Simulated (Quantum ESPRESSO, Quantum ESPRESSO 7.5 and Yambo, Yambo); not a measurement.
## ZrS2 (1T monolayer): G0W0 with Yambo, start to end

Aim: the G0W0 gap of ZrS2 (1T monolayer) on PBE, step by step.

Main program and level: Quantum ESPRESSO 7.5 and Yambo 5.3.0; PBE and many-body steps on it, plane waves.

### 1. The structure

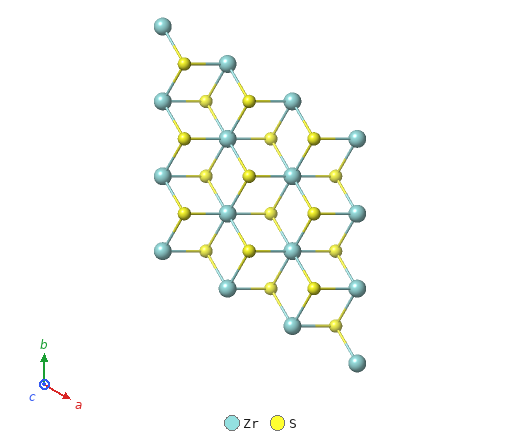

The cell as given, from above (zirconium light teal, sulfur yellow). 3×3×1 cells are drawn. Some periodic images of atoms are drawn too.

The cell holds 3 atoms: 1 Zr and 2 S. Its edges and angles: a = 3.686 Å, b = 3.686 Å, c = 16.000 Å, α = 90.0°, β = 90.0°, γ = 120.0°. Vacuum lies along c.

Structure file:

```cif
data_structure
_symmetry_space_group_name_H-M 'P 1'
_symmetry_Int_Tables_number 1
_cell_length_a 3.6857
_cell_length_b 3.6857
_cell_length_c 16.0000
_cell_angle_alpha 90.000
_cell_angle_beta 90.000
_cell_angle_gamma 120.000
_cell_volume 188.23
loop_
_atom_site_label
_atom_site_type_symbol
_atom_site_fract_x
_atom_site_fract_y
_atom_site_fract_z
_atom_site_occupancy
Zr1 Zr 0.00000 0.00000 0.50000 1
S2 S 0.33333 0.66667 0.59053 1
S3 S 0.66667 0.33333 0.40947 1
```

The structure was relaxed with PBE. The runs that relaxed it are not among those shown.

### 2. Ground state

This step: Quantum ESPRESSO 7.5; DFT, PBE, plane waves, norm-conserving pseudopotentials.

The ground-state density comes first.

The input, pw.in:

```
&control
  calculation = 'scf'
  prefix = 'x'
  outdir = 'o'
  pseudo_dir = 'pseudo'
/
&system
  ibrav = 0
  nat = 3
  ntyp = 2
  ecutwfc = 58.0
  nbnd = 17
  force_symmorphic = .true.
/
&electrons
  conv_thr = 1e-10
  electron_maxstep = 80
  mixing_beta = 0.5
/
ATOMIC_SPECIES
  Zr 91.224 Zr.upf
  S 32.06 S.upf
CELL_PARAMETERS angstrom
  3.6856801499 0.0000000000 0.0000000000
  -1.8428400750 3.1918926401 0.0000000000
  0.0000000000 0.0000000000 16.0000000000
ATOMIC_POSITIONS crystal
  Zr 0.0000000000 0.0000000000 0.5000000000
  S 0.3333333333 0.6666666667 0.5905314995
  S 0.6666666667 0.3333333333 0.4094685005
K_POINTS automatic
  9 9 1 0 0 0
```

On the command line:

```
OMP_NUM_THREADS=1 mpirun -n 4 pw.x -nk 4 -in pw.in > pw.out
```

The program printed:

```text
Program PWSCF v.7.5 starts

     This program is part of the open-source Quantum ESPRESSO suite
     for quantum simulation of materials; please cite
         "P. Giannozzi et al., J. Phys.:Condens. Matter 21 395502 (2009);
         "P. Giannozzi et al., J. Phys.:Condens. Matter 29 465901 (2017);
         "P. Giannozzi et al., J. Chem. Phys. 152 154105 (2020);
     in publications or presentations arising from this work. More details at
     Message from routine setup:
     using ibrav=0 with symmetry is DISCOURAGED, use correct ibrav instead

     G-vector sticks info

     bravais-lattice index     =            0
     lattice parameter (alat)  =       6.9649  a.u.
     unit-cell volume          =    1270.2304 (a.u.)^3
     number of atoms/cell      =            3
     number of atomic types    =            2
     number of electrons       =        24.00
     number of Kohn-Sham states=           17
     kinetic-energy cutoff     =      58.0000  Ry
     charge density cutoff     =     232.0000  Ry
     scf convergence threshold =      1.0E-10
     mixing beta               =       0.5000
     number of iterations used =            8  plain     mixing
     Exchange-correlation= PBE
                           (   1   4   3   4   0   0   0)

     celldm(1)=   6.964926  celldm(2)=   0.000000  celldm(3)=   0.000000
     celldm(4)=   0.000000  celldm(5)=   0.000000  celldm(6)=   0.000000

     crystal axes: (cart. coord. in units of alat)
               a(1) = (   1.000000   0.000000   0.000000 )
               a(2) = (  -0.500000   0.866025   0.000000 )
               a(3) = (   0.000000   0.000000   4.341125 )

     reciprocal axes: (cart. coord. in units 2 pi/alat)
               b(1) = (  1.000000  0.577350 -0.000000 )
               b(2) = (  0.000000  1.154701  0.000000 )
               b(3) = (  0.000000 -0.000000  0.230355 )
     Pseudo is Norm-conserving + core correction, Zval = 12.0
     Generated using ONCVPSP code by D. R. Hamann
     Using radial grid of 1622 points,  6 beta functions with:
     Pseudo is Norm-conserving + core correction, Zval =  6.0
     Generated using ONCVPSP code by D. R. Hamann
     Using radial grid of 1146 points,  6 beta functions with:
     Zr               12.00    91.22400     Zr( 1.00)
     S                 6.00    32.06000     S ( 1.00)

     12 Sym. Ops., with inversion, found

   Cartesian axes

     site n.     atom                  positions (alat units)
         1        Zr     tau(   1) = (   0.0000000   0.0000000   2.1705627  )
         2        S      tau(   2) = (  -0.0000000   0.5773503   2.5635713  )
         3        S      tau(   3) = (   0.5000000   0.2886751   1.7775541  )

     number of k points=    12
                       cart. coord. in units 2pi/alat
        k(    1) = (   0.0000000   0.0000000   0.0000000), wk =   0.0246914
        k(    2) = (   0.0000000   0.1283001   0.0000000), wk =   0.1481481
        k(    3) = (   0.0000000   0.2566001   0.0000000), wk =   0.1481481
        k(    4) = (   0.0000000   0.3849002   0.0000000), wk =   0.1481481
        k(    5) = (   0.0000000   0.5132002   0.0000000), wk =   0.1481481
        k(    6) = (   0.1111111   0.1924501   0.0000000), wk =   0.1481481
        k(    7) = (   0.1111111   0.3207501   0.0000000), wk =   0.2962963
        k(    8) = (   0.1111111   0.4490502   0.0000000), wk =   0.2962963
        k(    9) = (   0.1111111   0.5773503   0.0000000), wk =   0.1481481
        k(   10) = (   0.2222222   0.3849002   0.0000000), wk =   0.1481481
        k(   11) = (   0.2222222   0.5132002   0.0000000), wk =   0.2962963
        k(   12) = (   0.3333333   0.5773503   0.0000000), wk =   0.0493827

     Dense  grid:    75723 G-vectors     FFT dimensions: (  36,  36, 150)

     Initial potential from superposition of free atoms

     starting charge      23.9976, renormalised to      24.0000
     Starting wfcs are   18 randomized atomic wfcs

     per-process dynamical memory:    58.5 Mb

     Self-consistent Calculation

     iteration #  1     ecut=    58.00 Ry     beta= 0.50

     Threshold (ethr) on eigenvalues was too large:
     Diagonalizing with lowered threshold

     total energy              =    -145.67518438 Ry
     estimated scf accuracy    <       0.21159390 Ry

     iteration #  2     ecut=    58.00 Ry     beta= 0.50

     total energy              =    -145.70295536 Ry
     estimated scf accuracy    <       0.10424334 Ry

     iteration #  3     ecut=    58.00 Ry     beta= 0.50

     total energy              =    -145.72939672 Ry
     estimated scf accuracy    <       0.02064727 Ry

     iteration #  4     ecut=    58.00 Ry     beta= 0.50

     total energy              =    -145.73175540 Ry
     estimated scf accuracy    <       0.00117161 Ry

     iteration #  5     ecut=    58.00 Ry     beta= 0.50

     total energy              =    -145.73193297 Ry
     estimated scf accuracy    <       0.00039740 Ry

     iteration #  6     ecut=    58.00 Ry     beta= 0.50

     total energy              =    -145.73197686 Ry
     estimated scf accuracy    <       0.00001363 Ry

     iteration #  7     ecut=    58.00 Ry     beta= 0.50

     total energy              =    -145.73198287 Ry
     estimated scf accuracy    <       0.00000486 Ry

     iteration #  8     ecut=    58.00 Ry     beta= 0.50

     total energy              =    -145.73198340 Ry
     estimated scf accuracy    <       0.00000070 Ry

     iteration #  9     ecut=    58.00 Ry     beta= 0.50

     total energy              =    -145.73198349 Ry
     estimated scf accuracy    <       0.00000003 Ry

     iteration # 10     ecut=    58.00 Ry     beta= 0.50

     total energy              =    -145.73198350 Ry
     estimated scf accuracy    <       0.00000001 Ry

     iteration # 11     ecut=    58.00 Ry     beta= 0.50

     total energy              =    -145.73198350 Ry
     estimated scf accuracy    <          1.2E-09 Ry

     iteration # 12     ecut=    58.00 Ry     beta= 0.50

     End of self-consistent calculation

          k = 0.0000 0.0000 0.0000 (  9571 PWs)   bands (ev):

   -50.5076 -28.5605 -28.4146 -28.4146 -13.9463 -12.8051  -5.2519  -4.2020
    -4.2020  -2.3845  -1.6019  -1.6019   0.0861   0.0861   1.0274   3.6215
     3.6215

          k = 0.0000 0.1283 0.0000 (  9531 PWs)   bands (ev):

   -50.5056 -28.5542 -28.4441 -28.4209 -13.8251 -12.8242  -5.1011  -4.4256
    -4.1287  -2.3467  -2.1281  -1.9179   0.1636   0.4783   1.1969   3.1044
     3.5457

          k = 0.0000 0.2566 0.0000 (  9517 PWs)   bands (ev):

   -50.5004 -28.5391 -28.5171 -28.4370 -13.5113 -12.8655  -4.8363  -4.6083
    -3.9797  -3.5540  -2.3624  -1.9676  -0.0016   1.1030   1.5520   2.8752
     3.5141

          k = 0.0000 0.3849 0.0000 (  9476 PWs)   bands (ev):

     [... further k-points ...]

     highest occupied, lowest unoccupied level (ev):    -1.6019   -0.3848

!    total energy              =    -145.73198350 Ry
     estimated scf accuracy    <          6.9E-11 Ry

     The total energy is the sum of the following terms:
     one-electron contribution =    -510.51896499 Ry
     hartree contribution      =     256.03965279 Ry
     xc contribution           =     -32.71153340 Ry
     ewald contribution        =     141.45886209 Ry

     convergence has been achieved in  12 iterations

     XML data file, charge density, pseudopotentials, collected wavefunctions

=------------------------------------------------------------------------------=
   JOB DONE.
=------------------------------------------------------------------------------=
```

It took 12 s on 4 MPI ranks of Arm Neoverse V1, shared host; peak memory 0.41 GiB; 48 s of CPU time.

Numbers from this step:

```yaml
total_energy: -1982.7846 eV
gap: 1.217 eV
k_of_the_valence_top: 0, 0, 0
k_of_the_conduction_bottom: 0, 0.4444, 0
least_direct_gap: 1.688 eV
```

The gap is indirect, with the least direct gap 0.47 eV higher.

### 3. Bands along the symmetry lines

The cheap functional maps the bands first; the places of the edges decide which points the dearer methods must see.

The input, pw.in:

```
&control
  calculation = 'bands'
  prefix = 'x'
  outdir = 'o'
  pseudo_dir = 'pseudo'
/
&system
  ibrav = 0
  nat = 3
  ntyp = 2
  ecutwfc = 58.0
  nbnd = 18
  force_symmorphic = .true.
/
&electrons
  conv_thr = 1e-9
  electron_maxstep = 80
  diago_full_acc = .true.
  diago_thr_init = 5e-6
/
ATOMIC_SPECIES
  Zr 91.224 Zr.upf
  S 32.06 S.upf
CELL_PARAMETERS angstrom
  3.6856801499 0.0000000000 0.0000000000
  -1.8428400750 3.1918926401 0.0000000000
  0.0000000000 0.0000000000 16.0000000000
ATOMIC_POSITIONS crystal
  Zr 0.0000000000 0.0000000000 0.5000000000
  S 0.3333333333 0.6666666667 0.5905314995
  S 0.6666666667 0.3333333333 0.4094685005
K_POINTS crystal
  25
  0.00000000 0.00000000 0.00000000 1
  0.06250000 0.00000000 0.00000000 1
  0.12500000 0.00000000 0.00000000 1
  0.18750000 0.00000000 0.00000000 1
  0.25000000 0.00000000 0.00000000 1
  0.31250000 0.00000000 0.00000000 1
  0.37500000 0.00000000 0.00000000 1
  0.43750000 0.00000000 0.00000000 1
  0.50000000 0.00000000 0.00000000 1
  0.47916667 0.04166667 0.00000000 1
  0.45833333 0.08333333 0.00000000 1
  0.43750000 0.12500000 0.00000000 1
  0.41666666 0.16666666 0.00000000 1
  0.39583333 0.20833333 0.00000000 1
  0.37500000 0.25000000 0.00000000 1
  0.35416666 0.29166666 0.00000000 1
  0.33333333 0.33333333 0.00000000 1
  0.29166666 0.29166666 0.00000000 1
  0.25000000 0.25000000 0.00000000 1
  0.20833333 0.20833333 0.00000000 1
  0.16666666 0.16666666 0.00000000 1
  0.12500000 0.12500000 0.00000000 1
  0.08333333 0.08333333 0.00000000 1
  0.04166667 0.04166667 0.00000000 1
  0.00000000 0.00000000 0.00000000 1
```

The program printed:

```text
[banner, memory and clock lines left out]
Program PWSCF v.7.5 starts

     Atomic positions and unit cell read from directory:
     o/x.save/

     Message from routine setup:
     using ibrav=0 with symmetry is DISCOURAGED, use correct ibrav instead

     G-vector sticks info

     bravais-lattice index     =            0
     lattice parameter (alat)  =       6.9649  a.u.
     unit-cell volume          =    1270.2304 (a.u.)^3
     number of atoms/cell      =            3
     number of atomic types    =            2
     number of electrons       =        24.00
     number of Kohn-Sham states=           18
     kinetic-energy cutoff     =      58.0000  Ry
     charge density cutoff     =     232.0000  Ry
     Exchange-correlation= PBE
                           (   1   4   3   4   0   0   0)

     celldm(1)=   6.964926  celldm(2)=   0.000000  celldm(3)=   0.000000
     celldm(4)=   0.000000  celldm(5)=   0.000000  celldm(6)=   0.000000

     crystal axes: (cart. coord. in units of alat)
               a(1) = (   1.000000   0.000000   0.000000 )
               a(2) = (  -0.500000   0.866025   0.000000 )
               a(3) = (   0.000000   0.000000   4.341125 )

     reciprocal axes: (cart. coord. in units 2 pi/alat)
               b(1) = (  1.000000  0.577350 -0.000000 )
               b(2) = (  0.000000  1.154701  0.000000 )
               b(3) = (  0.000000 -0.000000  0.230355 )
     Pseudo is Norm-conserving + core correction, Zval = 12.0
     Generated using ONCVPSP code by D. R. Hamann
     Using radial grid of 1622 points,  6 beta functions with:
     Pseudo is Norm-conserving + core correction, Zval =  6.0
     Generated using ONCVPSP code by D. R. Hamann
     Using radial grid of 1146 points,  6 beta functions with:
     Zr               12.00    91.22400     Zr( 1.00)
     S                 6.00    32.06000     S ( 1.00)

     12 Sym. Ops., with inversion, found

   Cartesian axes

     site n.     atom                  positions (alat units)
         1        Zr     tau(   1) = (   0.0000000   0.0000000   2.1705627  )
         2        S      tau(   2) = (  -0.0000000   0.5773503   2.5635713  )
         3        S      tau(   3) = (   0.5000000   0.2886751   1.7775541  )

     number of k points=    25
                       cart. coord. in units 2pi/alat
        k(    1) = (   0.0000000   0.0000000   0.0000000), wk =   0.0800000
        k(    2) = (   0.0625000   0.0360844   0.0000000), wk =   0.0800000
        k(    3) = (   0.1250000   0.0721688   0.0000000), wk =   0.0800000
[...]
[... 13 further rows ...]
        k(   24) = (   0.0416667   0.0721688   0.0000000), wk =   0.0800000
        k(   25) = (   0.0000000   0.0000000   0.0000000), wk =   0.0800000

     Dense  grid:    75723 G-vectors     FFT dimensions: (  36,  36, 150)

     The potential is recalculated from file :
     o/x.save/charge-density

     Starting wfcs are   18 randomized atomic wfcs

     Band Structure Calculation

     End of band structure calculation

          k = 0.0000 0.0000 0.0000 (  9571 PWs)   bands (ev):

   -50.5077 -28.5606 -28.4147 -28.4147 -13.9464 -12.8051  -5.2519  -4.2021
    -4.2021  -2.3846  -1.6019  -1.6019   0.0860   0.0860   1.0273   3.6214
     3.6214   3.9213

          k = 0.0625 0.0361 0.0000 (  9547 PWs)   bands (ev):

   -50.5071 -28.5585 -28.4243 -28.4168 -13.9072 -12.8114  -5.2030  -4.2866
[...]
3.5924   4.0373

          k = 0.1250 0.0722 0.0000 (  9535 PWs)   bands (ev):

[...]
3.5326   4.3400

[...]
k = 0.0417 0.0722 0.0000 (  9561 PWs)   bands (ev):

[...]
3.5713   4.0777

          k = 0.0000 0.0000 0.0000 (  9571 PWs)   bands (ev):

   -50.5077 -28.5606 -28.4147 -28.4147 -13.9464 -12.8051  -5.2519  -4.2021
    -4.2021  -2.3846  -1.6019  -1.6019   0.0860   0.0860   1.0273   3.6214
     3.6214   3.9213

     XML data file, pseudopotentials, collected wavefunctions
```

The job ended after 8.9 s (4 MPI ranks; peak memory 0.33 GiB; 35 s of CPU time).

This step gave:

```
gap                        : 1.195 eV
k of the valence top       : 0, 0, 0
k of the conduction bottom : 0.5, 0, 0
least direct gap           : 1.688 eV
```

The gap is 1.195 eV, −0.022 eV from the run before at this level.

The electronic bands at the labelled points (eV, zero at the top of the highest filled band):

```
point  band 9  band 10  band 11  band 12  band 13  band 14  band 15  band 16
    Γ   -2.60    -0.78     0.00     0.00     1.69     1.69     2.63     5.22
    M   -2.36    -2.17    -1.11    -0.93     1.20     3.36     3.64     5.57
    K   -3.04    -1.76    -1.76    -1.51     2.38     3.16     3.16     5.30
    Γ   -2.60    -0.78     0.00     0.00     1.69     1.69     2.63     5.22
```

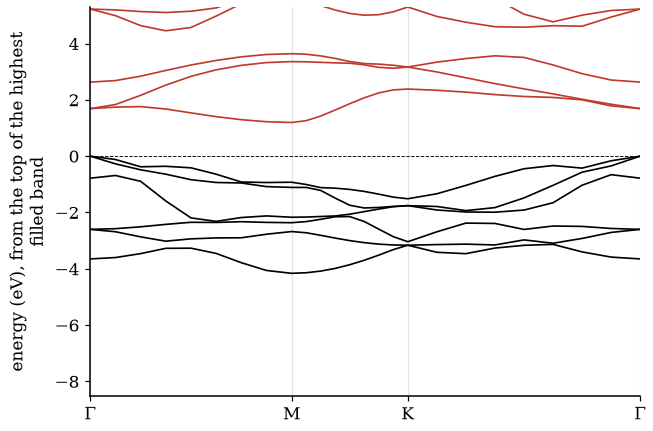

Electronic bands along the path; lines of filled and empty bands in two colours.

### 4. Empty states on the mesh, 6×6×1 mesh, 141 bands

The sums over transitions need many empty states on a uniform mesh; this step solves for them.

The input, pw.in:

```
&control
  calculation = 'nscf'
  prefix = 'x'
  outdir = 'o'
  pseudo_dir = 'pseudo'
/
&system
  ibrav = 0
  nat = 3
  ntyp = 2
  ecutwfc = 58.0
  nbnd = 141
  force_symmorphic = .true.
/
&electrons
  conv_thr = 1e-9
  electron_maxstep = 80
  diago_full_acc = .true.
  diago_thr_init = 5e-6
/
ATOMIC_SPECIES
  Zr 91.224 Zr.upf
  S 32.06 S.upf
CELL_PARAMETERS angstrom
  3.6856801499 0.0000000000 0.0000000000
  -1.8428400750 3.1918926401 0.0000000000
  0.0000000000 0.0000000000 16.0000000000
ATOMIC_POSITIONS crystal
  Zr 0.0000000000 0.0000000000 0.5000000000
  S 0.3333333333 0.6666666667 0.5905314995
  S 0.6666666667 0.3333333333 0.4094685005
K_POINTS automatic
  6 6 1 0 0 0
```

The program printed:

```text
[banner, memory and clock lines left out]
Program PWSCF v.7.5 starts

     Atomic positions and unit cell read from directory:
     o/x.save/

     Message from routine setup:
     using ibrav=0 with symmetry is DISCOURAGED, use correct ibrav instead

     G-vector sticks info

     bravais-lattice index     =            0
     lattice parameter (alat)  =       6.9649  a.u.
     unit-cell volume          =    1270.2304 (a.u.)^3
     number of atoms/cell      =            3
     number of atomic types    =            2
     number of electrons       =        24.00
     number of Kohn-Sham states=          141
     kinetic-energy cutoff     =      58.0000  Ry
     charge density cutoff     =     232.0000  Ry
     Exchange-correlation= PBE
                           (   1   4   3   4   0   0   0)

     celldm(1)=   6.964926  celldm(2)=   0.000000  celldm(3)=   0.000000
     celldm(4)=   0.000000  celldm(5)=   0.000000  celldm(6)=   0.000000

     crystal axes: (cart. coord. in units of alat)
               a(1) = (   1.000000   0.000000   0.000000 )
               a(2) = (  -0.500000   0.866025   0.000000 )
               a(3) = (   0.000000   0.000000   4.341125 )

     reciprocal axes: (cart. coord. in units 2 pi/alat)
               b(1) = (  1.000000  0.577350 -0.000000 )
               b(2) = (  0.000000  1.154701  0.000000 )
               b(3) = (  0.000000 -0.000000  0.230355 )
     Pseudo is Norm-conserving + core correction, Zval = 12.0
     Generated using ONCVPSP code by D. R. Hamann
     Using radial grid of 1622 points,  6 beta functions with:
     Pseudo is Norm-conserving + core correction, Zval =  6.0
     Generated using ONCVPSP code by D. R. Hamann
     Using radial grid of 1146 points,  6 beta functions with:
     Zr               12.00    91.22400     Zr( 1.00)
     S                 6.00    32.06000     S ( 1.00)

     12 Sym. Ops., with inversion, found

   Cartesian axes

     site n.     atom                  positions (alat units)
         1        Zr     tau(   1) = (   0.0000000   0.0000000   2.1705627  )
         2        S      tau(   2) = (  -0.0000000   0.5773503   2.5635713  )
         3        S      tau(   3) = (   0.5000000   0.2886751   1.7775541  )

     number of k points=     7
                       cart. coord. in units 2pi/alat
        k(    1) = (   0.0000000   0.0000000   0.0000000), wk =   0.0555556
        k(    2) = (   0.0000000   0.1924501   0.0000000), wk =   0.3333333
        k(    3) = (   0.0000000   0.3849002   0.0000000), wk =   0.3333333
        k(    4) = (   0.0000000  -0.5773503   0.0000000), wk =   0.1666667
        k(    5) = (   0.1666667   0.2886751   0.0000000), wk =   0.3333333
        k(    6) = (   0.1666667   0.4811252   0.0000000), wk =   0.6666667
        k(    7) = (   0.3333333   0.5773503   0.0000000), wk =   0.1111111

     Dense  grid:    75723 G-vectors     FFT dimensions: (  36,  36, 150)

     The potential is recalculated from file :
     o/x.save/charge-density

     Starting wfcs are   18 randomized atomic wfcs +  123 random wfcs

     Band Structure Calculation

     End of band structure calculation

          k = 0.0000 0.0000 0.0000 (  9571 PWs)   bands (ev):

   -50.5077 -28.5606 -28.4147 -28.4147 -13.9464 -12.8051  -5.2519  -4.2021
    -4.2021  -2.3846  -1.6019  -1.6019   0.0860   0.0860   1.0273   3.6214
     3.6214   3.9213   4.5427   4.7502   5.1828   6.8080   7.4996   8.2222
[...]
[... 6 further rows ...]
[...]
45.4412  45.4412  45.4924  45.9963  46.1045

          k = 0.0000 0.1925 0.0000 (  9527 PWs)   bands (ev):

[...]
[... 6 further rows ...]
[...]
43.6769  43.8186  44.3499  44.8016  44.9547

          k = 0.0000 0.3849 0.0000 (  9476 PWs)   bands (ev):

[...]
26.2798  26.8392  27.1243  27.1417  27.4865  27.8701  28.4629  28.6820
     [... 6 further rows ...]
    40.5258  40.6723  40.7853  40.8206  41.8575  42.0673  42.1841  42.3069
    42.6485  42.8202  43.4163  43.5163  43.5616

          k = 0.0000-0.5774 0.0000 (  9422 PWs)   bands (ev):

     [... further k-points ...]

     highest occupied, lowest unoccupied level (ev):    -1.6019   -0.4066

     XML data file, pseudopotentials, collected wavefunctions
```

Run time: 30 s. Hardware: 4 MPI ranks; peak memory 0.71 GiB.

This step gave:

* gap: 1.195 eV
* k of the valence top: 0, 0, 0
* k of the conduction bottom: 0, -0.5, 0
* least direct gap: 1.688 eV
* k points computed: 7
* lowest point of the top converged band, above the valence top: 43.49 eV

On this mesh the gap is 1.195 eV.

(Continued in part 2 of 2.)

[Paths, hosts, dates, memory and timing lines, banners, echoed tables and standing remarks are left out of the program output.]

[Logs are printed without paths, hosts, clocks, repeated set-up lines and the standing remarks that a program may print on its own settings, such as how far it seeks lower states.]

[Runs of the session that timed out or met a known fault of the program may be left out.]

[Hosts, paths, dates, database ids (printed as entryN), source tags and the programs' standing remarks are cut or masked in the printed files.]
